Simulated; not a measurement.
# Ionisation potential and electron affinity of PtSe2/PtSe2 (1T bilayer)

Wanted: ionisation potential and electron affinity of PtSe2/PtSe2 (1T bilayer) from density functionals and G0W0.

Main program and level: unnamed code; density functionals and G0W0, plane waves, PAW, Coulomb interaction cut off across the vacuum.

### Step 1. Starting point

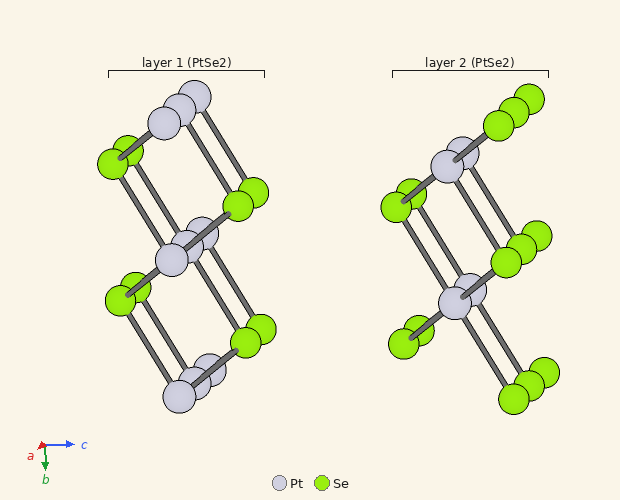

The cell as given, from the side, with the c axis across the page (platinum light grey, selenium green). 2×2×1 cells are drawn. Bonds to atoms that aren't drawn are left out. Some periodic images of atoms are drawn too.

The cell holds 6 atoms: 2 Pt and 4 Se. Cell: a = 3.710 Å, b = 3.710 Å, c = 40.900 Å, α = 90.0°, β = 90.0°, γ = 120.0°. It derives from Pt1Se2. Regions: layer 1 (PtSe2), 3 atoms (1 Pt and 2 Se); layer 2 (PtSe2), 3 atoms (1 Pt and 2 Se). Vacuum lies along c.

The structure was relaxed with PBE-D3(BJ). In the band run's own cell and settings the largest force is 0.09 eV/Å. The runs that relaxed it are not among those shown. Spin-orbit coupling is left out unless a step names it. The Coulomb interaction is cut off across the vacuum.

### Step 2. PBE, 6×6×1 mesh

The cheap functional maps the bands first; the places of the edges decide which points the dearer methods must see.

This step: DFT, PBE, plane waves, PAW; PAW set soft_1.

Input file input.yaml:

```yaml
crystal:
  lattice:
    - [3.7100968626, 0.0, 0.0]
    - [-1.8550484313, 3.2130381335, 0.0]
    - [0.0, 0.0, 40.9]
  atoms:
    - { symbol: Pt, position: [0.0, 0.0, 0.4244018196] }
    - { symbol: Se, position: [0.3333333333, 0.6666666667, 0.4566401217] }
    - { symbol: Se, position: [0.6666666667, 0.3333333333, 0.3920649557] }
    - { symbol: Pt, position: [0.6666666667, 0.3333333333, 0.5755981804] }
    - { symbol: Se, position: [0.0, 0.0, 0.6079350443] }
    - { symbol: Se, position: [0.3333333333, 0.6666666667, 0.5433598783] }
  periodic: [true, true, false]
kpoints:
  mp_grid: { grid: [6, 6, 1] }
  band_path:
    path:
      - [0, 0, 0]
      - [0.5, 0, 0]
      - [0.3333333333333, 0.3333333333333, 0]
      - [0, 0, 0]
    npoints: 10
hamiltonian:
  xc: pbe
  pseudopotentials: { kind: paw, paw: { folder: soft_1 } }
scf:
  occupations: { method: fermi_dirac, width: 0.02 }
  n_extra_bands: 6
output:
  eigenvalues: true
  forces: true
  stress: true
  write_density: true
  write_potential: true
  elf: true
  volumetric_format: npy
```

Run with:

```
$ dft run input.yaml --threads 3 --pin off --max-ram 92160MiB --backend cuda --events-out ev --progress --plain --runs-dir out --devices 1 --max-vram 13GiB
```

Numbers of over 12 decimals in the logs are rounded to 6 here.

What it wrote:

```text
scf.n_extra_bands = 6 over 50 filled bands (N_el = 100.0): the run solves 56 bands
GPUs: using 1 of 1 available (devices: 1).
Engine: dft, x86_64-unknown-linux-gnu
Pseudopotentials: kind: paw
Pseudopotential: Pt, paw, valence charge 18, recommended cutoff 420 eV (normal), soft_1/Pt.paw
Pseudopotential: Se, paw, valence charge 16, recommended cutoff 420 eV (normal), soft_1/Se.paw
Functional definition: PBE
  parameter kappa = 0.804
  parameter beta = 0.066725
  exchange = pbe_x(kappa = kappa, mu = beta*pi^2/3)
  correlation = pbe_c(beta = beta)
device memory: the entry about to start is reckoned to put 6.0 GiB on a device that reports 68.7 GiB free (of which the cap on the GPU budget leaves the run 13.0 GiB)
GPU FFT provider: cuFFT
GPU libraries: cuBLAS 13.8.2, cuFFT 12.4.0, cuSOLVER 12.3.4
Crystal: 6 atoms, lattice volume = 487.556 Å³
Basis set: ecut = 420 eV, 9557 PW (Γ), exchange–correlation on 50×50×576 points (8 copies of the dense FFT grid, shifted against one another)
Bands: 56, of which v1, the nominal top of the filled ones, is band 50 counted from 1 (49 counted from 0)
Symmetry: 12 space group operations
Space group: P-3m1 (ITA 164), of the structure as read, at distance tolerance 7.9e-5 Å
k-points: 7 of 36
Non-local potential: Pt, projectors of the file, l = 0: 3, l = 1: 2, l = 2: 2, l = 3: 1
Non-local potential: Se, projectors of the file, l = 0: 2, l = 1: 2, l = 2: 3, l = 3: 1
PAW form: soft (Blöchl's): semilocal exchange-correlation on the pseudo side does not see the compensation charge
PAW one-centre angular grid: Pt, 590 points (default); XC on 64 Gauss nodes
PAW one-centre angular grid: Se, 590 points (default); XC on 64 Gauss nodes
Initial density: superposition of atomic densities (neutral atoms: chi_scale 0, normalization atom)
Initial wavefunctions: pseudopotential atomic-orbital guess
GPU buffer pool allocated for 180000 grid points (all kernels)
GPU transforms: local potential and band sums: pruned to the plane-wave sphere, on 25×25×288
Functional: x = pbe(κ = 0.804, μ = 0.219515), c = pbe(β = 0.066725)
SCF iter   1: F=—  HF=-46929.692144 eV  |F-HF|=—  |Δ(HF+E_count)|=         —  Δρ=4.07e-2  dr2=8.87e0  ethr=3.10e-3  ⟨swp⟩=12.1  Hψ=1965  notcnv=0
preconditioner: auto → Resta (q_TF=auto, 2.095 Å⁻¹)  ε∞=2.9  [insulator: Δε(μ)=1.467 eV  Ē_g=7.993 eV  σ=0.020 eV  W_gap=1.00  n_scr=80 (ndim 8)  ℏωp=11.2 eV  f_vac=0.701  D(μ)=0.00/eV (n_scr^D=0)  ε∞_Penn≈2.9  vacuum switching on, ρ_ref=4.6e-3 e/Å³]
SCF iter   2: F=—  HF=-46928.747959 eV  |F-HF|=—  |Δ(HF+E_count)|=   9.44e-1  Δρ=1.99e-2  dr2=3.57e0  ethr=3.10e-3  ⟨swp⟩=4.0  Hψ=1015  notcnv=0  defer=14
SCF iter   3: F=—  HF=-46928.114828 eV  |F-HF|=—  |Δ(HF+E_count)|=   6.33e-1  Δρ=9.04e-3  dr2=1.77e-1  ethr=3.10e-3  ⟨swp⟩=3.1  Hψ=718  notcnv=0  defer=11
SCF iter   4: F=—  HF=-46928.089630 eV  |F-HF|=—  |Δ(HF+E_count)|=   2.52e-2  Δρ=1.74e-3  dr2=1.17e-1  ethr=1.77e-4  ⟨swp⟩=3.9  Hψ=760  notcnv=0  defer=11
SCF iter   5: F=—  HF=-46928.081781 eV  |F-HF|=—  |Δ(HF+E_count)|=   7.85e-3  Δρ=7.87e-4  dr2=1.87e-2  ethr=1.17e-4  ⟨swp⟩=3.9  Hψ=603  notcnv=0  defer=11
SCF iter   6: F=—  HF=-46928.080777 eV  |F-HF|=—  |Δ(HF+E_count)|=   1.00e-3  Δρ=3.06e-4  dr2=5.46e-4  ethr=1.87e-5  ⟨swp⟩=3.1  Hψ=623  notcnv=0  defer=11
SCF iter   7: F=—  HF=-46928.080772 eV  |F-HF|=—  |Δ(HF+E_count)|=   5.65e-6  Δρ=1.04e-4  dr2=3.77e-4  ethr=5.46e-7  ⟨swp⟩=3.7  Hψ=760  notcnv=0  defer=12
SCF iter   8: F=—  HF=-46928.080915 eV  |F-HF|=—  |Δ(HF+E_count)|=   1.43e-4  Δρ=3.59e-5  dr2=3.74e-5  ethr=3.77e-7  ⟨swp⟩=2.6  Hψ=534  notcnv=0  defer=12
SCF iter   9: F=—  HF=-46928.081286 eV  |F-HF|=—  |Δ(HF+E_count)|=   3.71e-4  Δρ=9.37e-6  dr2=1.09e-6  ethr=3.74e-8  ⟨swp⟩=2.7  Hψ=556  notcnv=0  defer=12
SCF iter  10: F=—  HF=-46928.081286 eV  |F-HF|=—  |Δ(HF+E_count)|=   1.83e-7  Δρ=2.54e-6  dr2=2.19e-7  ethr=1.09e-9  ⟨swp⟩=3.4  Hψ=844  notcnv=0  defer=12
SCF iter  11: F=-46928.081286 eV  HF=-46928.081286 eV  |F-HF|=3.99e-9  |Δ(HF+E_count)|=   4.18e-8  Δρ=9.18e-7  dr2=1.32e-8  ethr=1.00e-10  ⟨swp⟩=25.4  Hψ=3966  notcnv=0
SCF 1 converged in 11 iterations: F = -46928.081286 eV  dr2 = 1.32e-8
[...]
device memory: the entry about to start is reckoned to put 4.3 GiB on a device that reports 47.4 GiB free (of which the cap on the GPU budget leaves the run 13.0 GiB)
NSCF: frozen V_eff on 31 k-points
SCF converged after 11 iterations
Free energy (F): -46928.081286 eV
Harris-Foulkes:  -46928.081286 eV  (|F-HF|=3.99e-9)
Internal energy: -46928.081286 eV  (E = F + TS)
E sigma→0 (E₀):  -46928.081286 eV
Fermi energy:    -4.735013 eV
--- Per-component energies (eV) ---
  E_band       = -3696.296565
  E_kinetic    = 1633.508211
  E_local      = -504994.099194  (includes V_loc(G=0)·N_el)
  E_nonlocal   = -1008.936011
  E_hartree    = 251483.414405
  E_xc         = -804.567080
  E_vxc        = -903.575836  (∫ρ·V_xc dr)
  E_paw        = -27488.907228  (= ΣΔE_a)
  E_vpaw       = -1389.986215  (= ΣTr[D̂ρ^β])
  E_aug_tail   = 0.000773  (compensation charges beyond the density's cutoff)
  E_ewald      = 234251.504839
  E_smearing   = -0.000000  (= −TS)
  E_closure    = -0.000000  (closes the sum)
  Σ components = -46928.081286   (vs F -46928.081286, Δ=0.00e0)
--- Forces (eV/Å), atoms counted from 1 ---
  atom   1  Pt    -0.00000000    -0.00000000    -0.06279539
  atom   2  Se    -0.00000000    -0.00000000    -0.01832503
  atom   3  Se    -0.00000000     0.00000000    -0.09025635
  atom   4  Pt     0.00000000     0.00000000     0.06279539
  atom   5  Se     0.00000000    -0.00000000     0.09025635
  atom   6  Se     0.00000000     0.00000000     0.01832503
  max |Σ_I F_I| component: 2.31e-18 eV/Å
--- 2D stress c σ (N/m, compression-positive) ---
        2.866284       0.000000       0.000000
        0.000000       2.866284       0.000000
        0.000000       0.000000       0.000000
  P = ½ c Tr σ = 2.8663 N/m
--- Band table (eV; the first three rows and the last of 7) ---
  k-point 0: bands = [... 46 lower, -5.7246, -5.7246, -5.6523, -5.6523, -2.7716, -2.7716, -2.6579, -2.6579, ... 2 higher]
  k-point 1: bands = [... 46 lower, -5.8766, -5.7882, -5.7206, -5.3324, -4.1346, -3.9059, -3.0936, -2.9770, ... 2 higher]
  k-point 2: bands = [... 46 lower, -6.5458, -6.4918, -6.4704, -6.0693, -4.0880, -3.5744, -3.1567, -3.0186, ... 2 higher]
  k-point 6: bands = [... 46 lower, -6.8707, -6.6563, -6.6563, -6.4395, -4.0799, -3.9106, -3.9106, -3.6650, ... 2 higher]
```

The job ended after 15 s (1 × NVIDIA H100 80GB HBM3 (shared by 6 runs) with 3 threads of AMD EPYC 7R13 (Zen 3), shared host; peak memory 1.1 GiB).

This step gave:

| Quantity | Value |
| --- | --- |
| filled bands | 50 |
| gap | 0.8369 eV |
| valence top at | k = (0.100, 0.100, 0.000) |
| conduction bottom at | k = (0.250, 0.000, 0.000) |
| least direct gap | 1.022 eV |
| cell height | 40.9 Å |
| thickness between outer atoms | 8.829 Å |
| ionisation potential (top face) | 5.304 eV |
| electron affinity (top face) | 4.467 eV |

The gap is indirect, with the least direct gap 0.19 eV higher.

The planar mean of the electrostatic potential energy by height above the sheet's middle:

```
height above the sheet's middle (Å)  planar mean of the electrostatic potential energy (eV)
                                 -9                                                 -1.5e-4
                                 -8                                                -0.00180
                                 -7                                                 -0.0262
                                 -6                                                  -0.432
                                 -5                                                   -6.16
                                 -4                                                   -10.1
                                 -3                                                   -17.5
                                 -2                                                   -8.45
                                 -1                                                   -4.58
                                  0                                                  -0.574
                                  1                                                   -4.58
                                  2                                                   -8.45
                                  3                                                   -17.5
                                  4                                                   -10.1
                                  5                                                   -6.16
                                  6                                                  -0.432
                                  7                                                 -0.0262
                                  8                                                -0.00180
                                  9                                                 -1.5e-4
```

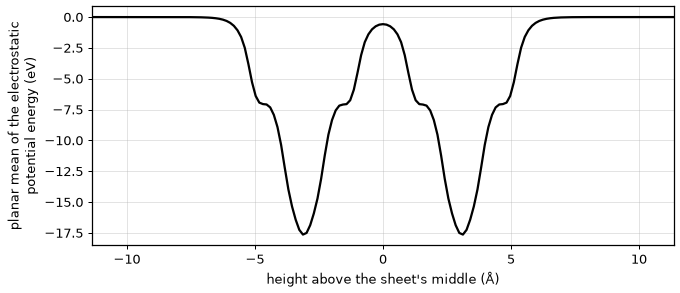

Planar mean of the electrostatic potential energy, plotted against height above the sheet's middle.

### Step 3. HSE06, 6×6×1 mesh

The screened hybrid is the usual rung above semilocal functionals: a quarter of exact exchange, cut off beyond a few ångström.

This step: DFT, HSE06, plane waves, PAW; PAW set soft_1.

Edit input.yaml of step 2 so:

```diff
@@ -17,12 +17,14 @@
     path:
-      - [0, 0, 0]
-      - [0.5, 0, 0]
-      - [0.3333333333333, 0.3333333333333, 0]
-      - [0, 0, 0]
-    npoints: 10
+      - [0.0, 0.0, 0.0]
+      - [0.5, 0.0, 0.0]
+      - [0.3333333333, 0.3333333333, 0.0]
+      - [0.1, 0.1, 0.0]
+      - [0.25, 0.0, 0.0]
+      - [0.2, 0.0, 0.0]
+    npoints: 1
 hamiltonian:
-  xc: pbe
+  xc: hse06
   pseudopotentials: { kind: paw, paw: { folder: soft_1 } }
 scf:
-  occupations: { method: fermi_dirac, width: 0.02 }
+  occupations: { method: fixed }
   n_extra_bands: 6
@@ -30,7 +32 @@
   eigenvalues: true
-  forces: true
-  stress: true
-  write_density: true
-  write_potential: true
-  elf: true
-  volumetric_format: npy
```

What it wrote:

```text
[...]
GPUs: using 1 of 1 available (devices: 1).
[...]
davidson cushion auto → on  (no smearing: the cushion is to keep the highest requested band from converging to the state above it; pin scf.eigensolver.cushion to override)
[...]
GPU FFT provider: cuFFT
GPU libraries: cuBLAS 13.8.2, cuFFT 12.4.0, cuSOLVER 12.3.4
Crystal: 6 atoms, lattice volume = 487.556 Å³
Basis set: ecut = 420 eV, 9557 PW (Γ)
Bands: 56, of which v1, the nominal top of the filled ones, is band 50 counted from 1 (49 counted from 0)
Symmetry: 12 space group operations
[...]
k-points: 7 of 36
[...]
GPU buffer pool allocated for 180000 grid points (all kernels)
[...]
iter 1 solved again at ethr=8.82e-3 eV; its pass at ethr=1.00e-1 eV (dr2=8.82e0 eV) is discarded
[...]
NSCF: frozen V_eff on 6 k-points
hybrid SCF converged: 2 outer / 13 inner (+7 warm-up), last move |dexx| = 7.07e-6 eV, tail = 3.16e-7 eV
Stability not checked: this state was not tested for a lower state beside it, because the functional holds exact exchange (a hybrid, or Hartree-Fock), whose exchange loop this test does not read (fock_operator; see scf.lower_state_search)
Free energy (F): -46938.382639 eV
Frozen-core exchange: fock
[...]
Internal energy: -46938.382639 eV  (E = F + TS)
E sigma→0 (E₀):  -46938.382639 eV
Fermi energy:    -5.807471 eV
[...]
--- Band table (eV; the first three rows and the last of 7) ---
  k-point 0: bands = [... 46 lower, -6.1850, -6.1850, -6.1072, -6.1072, -2.5874, -2.5874, -2.4632, -2.4632, ... 2 higher]
  k-point 1: bands = [... 46 lower, -6.5304, -6.3461, -6.2722, -5.8075, -4.0520, -3.7947, -2.9026, -2.7747, ... 2 higher]
  k-point 2: bands = [... 46 lower, -7.2584, -7.1966, -7.1404, -6.6915, -3.9669, -3.4328, -2.9544, -2.8013, ... 2 higher]
  k-point 6: bands = [... 46 lower, -7.8742, -7.6084, -7.6084, -7.3238, -3.9198, -3.7481, -3.7481, -3.4881, ... 2 higher]
  the weakly bound empty levels are not read free of the cell's end (exact_exchange)
```

Run time: 57 s. Hardware: 1 × NVIDIA H100 80GB HBM3 (shared by 6 runs) with 3 threads; peak memory 2.1 GiB.

Numbers from this step:

- gap: 1.402 eV
- valence top at: k = (0.100, 0.100, 0.000)
- conduction bottom at: k = (0.250, 0.000, 0.000)
- least direct gap: 1.579 eV
- cell height: 40.9 Å
- thickness between outer atoms: 8.829 Å
- ionisation potential (top face): 5.783 eV
- electron affinity (top face): 4.380 eV
- exact-exchange fraction: 0.25

The gap stands +0.57 eV against PBE.

(Part 1 of 2 ends here.)

[Paths, hosts, dates, memory and timing lines, banners, echoed tables and standing remarks are left out of the program output.]

[Logs are printed without paths, hosts, clocks, repeated set-up lines and the standing remarks that a program may print on its own settings, such as how far it seeks lower states.]

[Runs of the session that timed out or met a known fault of the program may be left out.]

[Cells called generated may have been cut or substituted from an entry of the Crystallography Open Database or the Materials Project.]

[Hosts, paths, dates, database ids (printed as entryN), source tags and the programs' standing remarks are cut or masked in the printed files.]
